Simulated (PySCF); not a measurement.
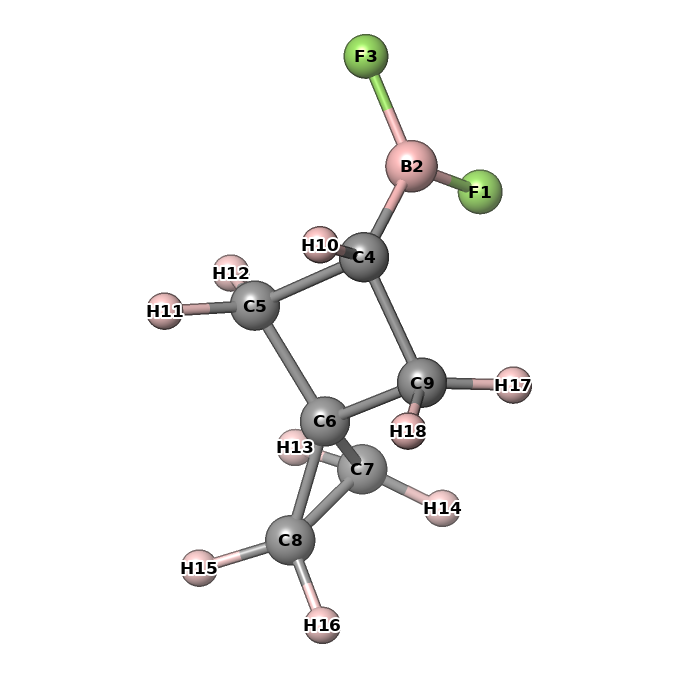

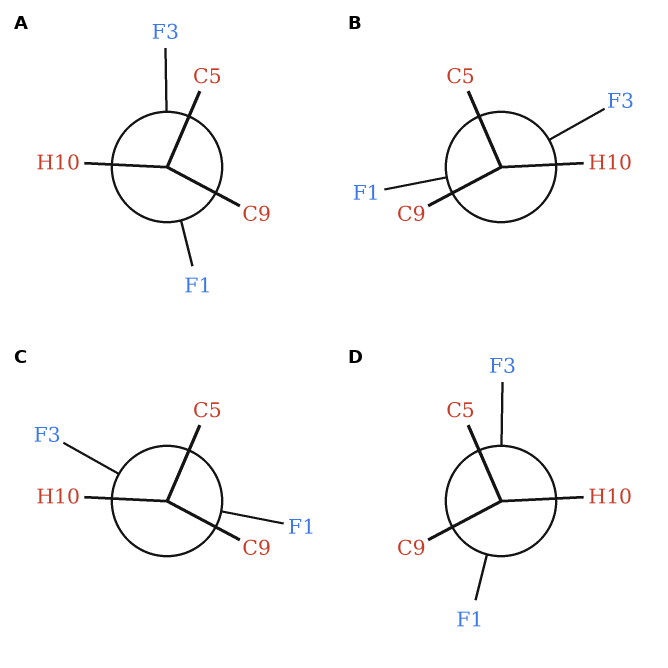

Distant atoms are faded towards the background colour. Bonds that would overlap in a projection are set slightly apart. Geometry: a frame of a GFN2-xTB molecular-dynamics simulation, not a minimum.

Question: Which Newman projection shows the view along C4–B2, with C4 in front?

Answer: B. The torsion angle C5–C4–B2–F1 is −82°, about perpendicular.

Run time: the PBE0/pcSseg-1 NMR shielding run behind this (18 atoms in its input) took 79 s of wall time on one thread (processor not recorded).
